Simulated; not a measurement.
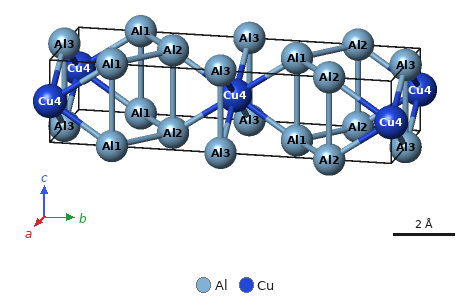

Fig. 1: The input geometry (ball-and-stick view of the cell 2 times as large as that of the calculation, set on its symmetry axes, seen slightly off an axis; atoms are numbered from 1 in the order of the input).

**Al$_{3}$Cu: single-point calculation**

- system: Al$_{3}$Cu (4 atoms in the cell)
- method: DFT, PBE, plane waves, PAW, no spin polarisation

The structure was made by a generator, so it may or may not be a known phase. Figures and captions count atoms from 1; the log counts them from 0 in places.

Input file:
```yaml
crystal:
  lattice:
    - [2.094323665, -5.7959851304, 0.0]
    - [2.094323665, 5.7959851304, 0.0]
    - [0.0, 0.0, 2.8210533676]
  atoms:
    - { symbol: Al, position: [0.818423473, 0.181576527, 0.0] }
    - { symbol: Al, position: [0.181576527, 0.818423473, 0.0] }
    - { symbol: Al, position: [0.5, 0.5, 0.0] }
    - { symbol: Cu, position: [0.0, 0.0, 0.5] }
basis:
  ecutwfc: "250 eV"
kpoints:
  mp_grid: { grid: [12, 12, 16] }
hamiltonian:
  xc: pbe
scf:
  occupations: { method: gaussian, width: 0.1 }
output:
  forces: true
  eigenvalues: true
  stress: true
```

Hardware: 1 thread of Arm Neoverse V2, 64 GiB of memory available, shared host.

Command:
```bash
dft run input.yaml --threads 1 --pin off --max-ram 2560MiB --backend cpu --events-out ev --progress --plain --runs-dir out
```

Log:
```
Warning: basis.ecutwfc = 250 eV is below the records' recommended 420 eV, and the density's cutoff is lower with it unless basis.ecutrho_ratio is high enough to keep the records' density cutoff: compare with a run at a higher cutoff
Engine: dft, aarch64-unknown-linux-gnu
Pseudopotentials: kind: paw
Pseudopotential: Al, paw, valence charge 3, recommended cutoff 420 eV (normal), Al.paw
Pseudopotential: Cu, paw, valence charge 19, recommended cutoff 420 eV (normal), Cu.paw
Functional definition: PBE
  parameter kappa = 0.804
  parameter beta = 0.06672455060314922
  exchange = pbe_x(kappa = kappa, mu = beta*pi^2/3)
  correlation = pbe_c(beta = beta)
Crystal: 4 atoms, lattice volume = 68.488 Å³
Basis set: ecut = 250 eV, 629 PW (Γ), exchange–correlation on 64×64×30 points (8 copies of the dense FFT grid, shifted against one another)
Bands: 18, of which v1, the nominal top of the filled ones, is band 14 counted from 1 (13 counted from 0)
Symmetry: 8 space group operations
Space group: Cmmm (ITA 65), of the structure as read, at distance tolerance 4.1e-5 Å
k-points: 387 of 2304
Non-local potential: Al, projectors of the file, l = 0: 2, l = 1: 2, l = 2: 1
Non-local potential: Cu, projectors of the file, l = 0: 3, l = 1: 2, l = 2: 3, l = 3: 1
PAW form: soft (Blöchl's): semilocal exchange-correlation on the pseudo side does not see the compensation charge
PAW one-centre angular grid: Al, 110 points (default); XC on 64 Gauss nodes
PAW one-centre angular grid: Cu, 590 points (default); XC on 64 Gauss nodes
Initial density: superposition of atomic densities (neutral atoms: chi_scale 0, normalization atom), corrected by the library's trained network
Initial wavefunctions: pseudopotential atomic-orbital guess
Functional: x = pbe(κ = 0.804, μ = 0.2195149727645171), c = pbe(β = 0.06672455060314922)
SCF iter   1: F=—  HF=-8234.984679 eV  |F-HF|=—  |Δ(HF+E_count)|=         —  Δρ=2.58e-2  dr2=2.16e-1  ethr=1.77e-3  ⟨swp⟩=5.8  Hψ=35627  notcnv=0
preconditioner: auto → Kerker (q_TF=auto, 2.350 Å⁻¹)  [metal: Δε(μ)=0.007 eV  Ē_g=6.814 eV  σ=0.100 eV  W_gap=0.04  n_scr=14 (ndim 8)  ℏωp=20.1 eV  f_vac=0.000  D(μ)=1.08/eV (n_scr^D=6)]
SCF iter   2: F=—  HF=-8234.736440 eV  |F-HF|=—  |Δ(HF+E_count)|=   2.48e-1  Δρ=2.08e-2  dr2=2.07e-1  ethr=7.70e-4  ⟨swp⟩=2.0  Hψ=16990  notcnv=0  defer=34
SCF iter   3: F=—  HF=-8234.713931 eV  |F-HF|=—  |Δ(HF+E_count)|=   2.25e-2  Δρ=9.48e-3  dr2=5.02e-2  ethr=7.39e-4  ⟨swp⟩=1.0  Hψ=6998  notcnv=0  defer=34
SCF iter   4: F=—  HF=-8234.697003 eV  |F-HF|=—  |Δ(HF+E_count)|=   1.69e-2  Δρ=1.03e-3  dr2=2.87e-4  ethr=1.79e-4  ⟨swp⟩=2.3  Hψ=9530  notcnv=0  defer=34
SCF iter   5: F=—  HF=-8234.697488 eV  |F-HF|=—  |Δ(HF+E_count)|=   4.85e-4  Δρ=1.57e-4  dr2=3.55e-5  ethr=1.02e-6  ⟨swp⟩=2.1  Hψ=13493  notcnv=0  defer=32
SCF iter   6: F=—  HF=-8234.697263 eV  |F-HF|=—  |Δ(HF+E_count)|=   2.25e-4  Δρ=5.21e-5  dr2=2.79e-6  ethr=1.27e-7  ⟨swp⟩=2.1  Hψ=9950  notcnv=0  defer=32
SCF iter   7: F=-8234.697263 eV  HF=-8234.697263 eV  |F-HF|=1.91e-9  |Δ(HF+E_count)|=   2.17e-7  Δρ=7.79e-6  dr2=5.13e-8  ethr=3.57e-10  ⟨swp⟩=3.4  Hψ=26260  notcnv=0
SCF 1 converged in 7 iterations: F = -8234.697263 eV  dr2 = 5.13e-8
  greatest PAW one-centre occupation: 1.002 electrons in one spin orbital (limit 2), on the Cu atom at site 3 (counted from 0), in its partial waves of l = 1
SCF converged after 7 iterations
Free energy (F): -8234.697263 eV
Harris-Foulkes:  -8234.697263 eV  (|F-HF|=1.91e-9)
Internal energy: -8234.691156 eV  (E = F + TS)
E sigma→0 (E₀):  -8234.694209 eV
Entropy (-TS):   -0.006107 eV (-1.527 meV/atom)
Fermi energy:    8.237869 eV
--- Per-component energies (eV) ---
  E_band       = -516.438147
  E_kinetic    = 368.923007
  E_local      = -6868.121726  (includes V_loc(G=0)·N_el)
  E_nonlocal   = 459.081405
  E_hartree    = 3130.164865
  E_xc         = -207.193558
  E_vxc        = -200.420208  (∫ρ·V_xc dr)
  E_paw        = -3100.161186  (= ΣΔE_a)
  E_vpaw       = -536.220450  (= ΣTr[D̂ρ^β])
  E_aug_tail   = -0.015805  (compensation charges beyond the density's cutoff)
  E_ewald      = -2017.368158
  E_smearing   = -0.006107  (= −TS)
  E_closure    = 0.000000  (closes the sum)
  Σ components = -8234.697263   (vs F -8234.697263, Δ=0.00e0)
--- Forces (eV/Å), atoms counted from 1 ---
  atom   1  Al     0.00000000     0.09162562     0.00000000
  atom   2  Al     0.00000000    -0.09162562     0.00000000
  atom   3  Al     0.00000000     0.00000000     0.00000000
  atom   4  Cu    -0.00000000     0.00000000     0.00000000
  max |Σ_I F_I| component: 6.90e-31 eV/Å
--- Stress (GPa, compression-positive) ---
        1.354825       0.000000       0.000000
        0.000000       1.407034       0.000000
        0.000000       0.000000       2.289711
  P = ⅓ Tr σ = 1.6839 GPa (16.839 kbar)
--- Band table (eV; the first three rows and the last of 387) ---
  k-point 0: bands = ["-106.3710", "-63.7121", "-63.6769", "-63.6721", "-1.9761", "1.7829", "2.6726", "3.0953", "3.7128", "4.0860", "4.1046", "4.1916", "6.4960", "7.7610", "8.6788", "8.9222", "15.1751", "15.4346"]
  k-point 1: bands = ["-106.3658", "-63.7135", "-63.6713", "-63.6657", "-1.9014", "1.8457", "2.6999", "3.1377", "3.7206", "4.0418", "4.1382", "4.2152", "6.6198", "7.8132", "8.7429", "8.9640", "13.8180", "15.2495"]
  k-point 2: bands = ["-106.3634", "-63.7142", "-63.6678", "-63.6647", "-1.6798", "2.0255", "2.7718", "3.2315", "3.7644", "3.8766", "4.2498", "4.2568", "6.9620", "7.9800", "8.9324", "9.0990", "12.0639", "15.4307"]
  k-point 386: bands = ["-106.3470", "-63.6892", "-63.6800", "-63.6529", "2.4661", "2.9395", "2.9650", "3.2168", "3.6754", "3.9862", "4.7356", "4.7694", "5.5396", "10.1999", "10.8006", "11.2517", "11.6302", "11.6485"]
```

Key numbers:

```tsv
quantity	value
outcome	converged
space group (tolerance 0.01 Å)	Cmmm (65)
electrons treated	28
free energy	−8234.6973 eV
Fermi energy	8.238 eV
gap on the k-point mesh	none (metallic)
pressure	1.68 GPa
largest force (length of the vector)	0.092 eV/Å
wall time	11 s
peak memory	0.45 GiB
```

Notes:

Settings chosen away from the usual ones: basis.ecutwfc set to 250 eV (from 420). These settings are looser than, or depart from, a standard set-up, so the numbers are not reference values for this system. The program warns: the cutoff is below the recommended one.
